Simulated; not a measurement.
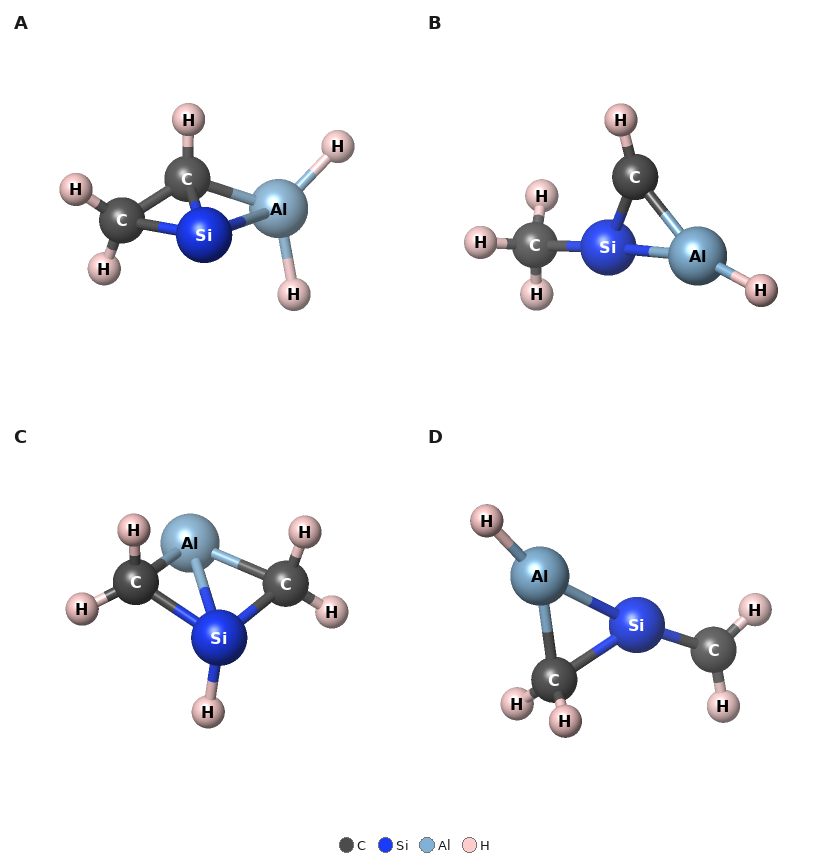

4 stationary structures of one formula. Geometries: PBE0-D4/def2-TZVP. Electronic energies: RHF-CCSD(T) (frozen core)/def2-TZVPP, without zero-point energy. No frequency run is at hand to confirm each as a minimum. Each is one conformer, not always the lowest.

Rank them by energy, lowest first.

C is lowest; B lies 0.363 eV above it, A lies 0.873 eV above it, D lies 1.331 eV above it.

Timing: 4 timed runs behind this (CCSD(T)/def2-TZVPP; inputs of 9 atoms) took 61 to 67 s of wall time each, on 2 threads of Arm Neoverse V2. The hosts were shared with other jobs. The program was a development build.
